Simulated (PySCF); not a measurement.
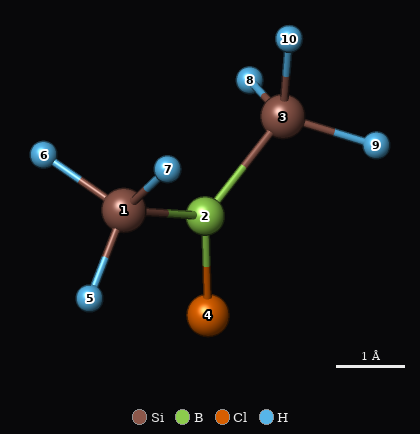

Fig. 1: The starting structure (ball-and-stick view, seen at a tilt; atoms are numbered from 1 in the order of the input).

# Run report: BSi2H6Cl, geometry relaxation

System: BSi2H6Cl, SMILES [SiH3]B([SiH3])Cl.
Method: PBE0-D3(BJ)/def2-SVPD geometry optimisation, gas phase (PySCF 2.14.0).

Input
```
{"job": {"xc": "PBE0", "basis": "def2-SVPD", "d3": "d3bj", "grid": 2, "kind": "geom"}, "charge": 0, "multiplicity": 1}
Si    -0.494208     0.044843     1.719128
B      0.094719    -0.695689    -0.027130
Si     0.458983     0.341998    -1.683312
Cl     0.285113    -2.401719    -0.142762
H     -0.408604    -0.896675     2.843098
H     -1.895601     0.488378     1.668906
H      0.284006     1.225678     2.119688
H     -0.559805     0.105760    -2.716576
H      1.743570    -0.007637    -2.306359
H      0.491826     1.795064    -1.474682
```

The first line tells a small driver script what to run in PySCF; the rest is the geometry in Å.

Machine: 1 CPU thread, shared host.

Launched with:
```bash
OMP_NUM_THREADS=1 python <driver script> task.json out
```

Output
```
step   0  E = -1066.87194704  max force = 0.018871
step   1  E = -1066.87627867  max force = 0.003552
step   2  E = -1066.87636477  max force = 0.001096
step   3  E = -1066.87638256  max force = 0.000204
step   4  E = -1066.87638714  max force = 0.000221
optimisation converged
```

Trajectory as extended XYZ (Å, eV, eV/Å), 5 frames, from step=0 to step=4
```
10
Properties=species:S:1:pos:R:3:forces:R:3 step=0 energy=-29031.06439
Si   -0.4942    0.0448    1.7191   -0.0281   0.1389   0.4123
B     0.0947   -0.6957   -0.0271   -0.0597   0.2984   0.0152
Si    0.4590    0.3420   -1.6833    0.1000   0.3646  -0.2669
Cl    0.2851   -2.4017   -0.1428    0.1101  -0.9704  -0.0766
H    -0.4086   -0.8967    2.8431    0.0760  -0.4691   0.2753
H    -1.8956    0.4884    1.6689   -0.5238   0.1490  -0.2123
H     0.2840    1.2257    2.1197    0.3402   0.4541  -0.0107
H    -0.5598    0.1058   -2.7166   -0.4715  -0.2198  -0.2559
H     1.7436   -0.0076   -2.3064    0.4855  -0.2698  -0.0843
H     0.4918    1.7951   -1.4747   -0.0288   0.5240   0.2039
10
Properties=species:S:1:pos:R:3:forces:R:3 step=1 energy=-29031.18225
Si   -0.4843    0.0450    1.7536    0.0100  -0.0221  -0.1043
B     0.1062   -0.7199   -0.0293    0.0238  -0.1063   0.0208
Si    0.4591    0.3699   -1.7071   -0.0280  -0.0982   0.0522
Cl    0.2964   -2.4708   -0.1699   -0.0219   0.1826  -0.0045
H    -0.3966   -0.9537    2.8612   -0.0199   0.0398   0.0162
H    -1.9084    0.4941    1.5949    0.0444  -0.0119   0.0278
H     0.3363    1.2538    2.0857   -0.0243  -0.0321   0.0156
H    -0.6253    0.0630   -2.6968    0.0486   0.0255   0.0106
H     1.7764   -0.0367   -2.2923   -0.0369   0.0388  -0.0143
H     0.4651    1.8408   -1.4378    0.0042  -0.0162  -0.0201
10
Properties=species:S:1:pos:R:3:forces:R:3 step=2 energy=-29031.18460
Si   -0.4826    0.0426    1.7514    0.0124  -0.0061  -0.0437
B     0.1095   -0.7203   -0.0279    0.0100  -0.0564   0.0155
Si    0.4587    0.3653   -1.7050   -0.0128  -0.0223   0.0310
Cl    0.2963   -2.4656   -0.1722   -0.0058   0.0559  -0.0054
H    -0.4050   -0.9479    2.8658   -0.0089   0.0078   0.0119
H    -1.9027    0.4961    1.5944   -0.0029   0.0017   0.0062
H     0.3367    1.2480    2.0900    0.0019   0.0001   0.0113
H    -0.6212    0.0615   -2.6965    0.0041   0.0022  -0.0080
H     1.7735   -0.0298   -2.2982    0.0004   0.0095  -0.0112
H     0.4618    1.8357   -1.4397    0.0017   0.0076  -0.0075
10
Properties=species:S:1:pos:R:3:forces:R:3 step=3 energy=-29031.18508
Si   -0.4804    0.0419    1.7480    0.0042  -0.0002   0.0034
B     0.1135   -0.7268   -0.0265   -0.0003  -0.0105   0.0060
Si    0.4574    0.3630   -1.7008   -0.0017   0.0071  -0.0004
Cl    0.2980   -2.4691   -0.1743    0.0021   0.0026  -0.0027
H    -0.4144   -0.9417    2.8695   -0.0040  -0.0012   0.0036
H    -1.8978    0.5019    1.5873   -0.0049   0.0036  -0.0048
H     0.3419    1.2444    2.0898    0.0052   0.0011   0.0005
H    -0.6207    0.0595   -2.6942   -0.0045  -0.0040  -0.0039
H     1.7720   -0.0213   -2.3013    0.0051  -0.0002  -0.0026
H     0.4555    1.8337   -1.4352   -0.0012   0.0018   0.0008
10
Properties=species:S:1:pos:R:3:forces:R:3 step=4 energy=-29031.18521
Si   -0.4791    0.0417    1.7469   -0.0001  -0.0003   0.0114
B     0.1157   -0.7304   -0.0257   -0.0029   0.0067   0.0020
Si    0.4563    0.3624   -1.6991   -0.0005   0.0071  -0.0084
Cl    0.3002   -2.4717   -0.1751    0.0044  -0.0096  -0.0010
H    -0.4219   -0.9393    2.8715   -0.0026  -0.0014  -0.0012
H    -1.8942    0.5079    1.5810   -0.0006   0.0032  -0.0051
H     0.3475    1.2411    2.0897    0.0040  -0.0008  -0.0019
H    -0.6212    0.0565   -2.6928   -0.0020  -0.0033   0.0004
H     1.7719   -0.0157   -2.3020    0.0018  -0.0012   0.0017
H     0.4495    1.8330   -1.4322   -0.0017  -0.0005   0.0022
```

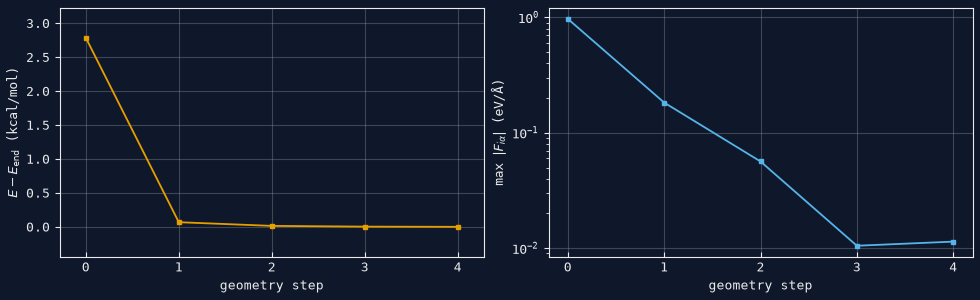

Fig. 2: Progress of the relaxation, step by step (steps are counted from 0).

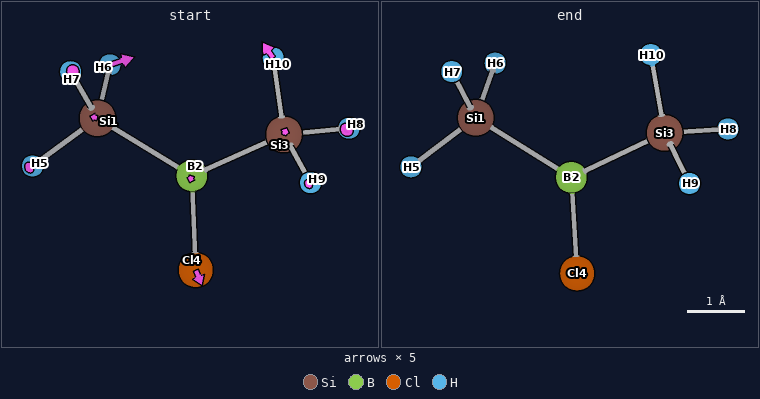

Fig. 3: Before (left) and after (right) the relaxation, at one scale (ball-and-stick view, seen at a tilt). The pink arrows give the displacements, magnified 5 times. The atom that moves furthest after the best rigid fit is H6 (0.098 Å). Largest moves by element: H 0.098 Å, Cl 0.065 Å, Si 0.032 Å, B 0.030 Å. Among the contacts that change: B2–Si3 1.988 → 2.027 Å, B2–Cl4 1.721 → 1.757 Å, Si1–B2 1.986 → 2.023 Å, Si1–H6 1.471 → 1.499 Å. Among the angles that change: B2–Si1–H6 111.4° → 107.4°, B2–Si3–H8 112.0° → 108.5°, H5–Si1–H6 106.0° → 108.9°. Over 4 geometry steps the energy falls by 2.79 kcal/mol. Largest force component: 0.97 eV/Å at the start, 0.011 eV/Å at the end. (Atoms are counted from 1 in the order of the input.)

Key numbers

| quantity | value |
| --- | --- |
| outcome | converged |
| total energy | −1066.876387 hartree |
| dipole moment | 0.34 D |
| point group | C1 |
| wall time | 39 s |
| peak memory | 0.58 GiB |

Hardware used: one thread of Arm Neoverse V2. The machine was shared with other jobs.
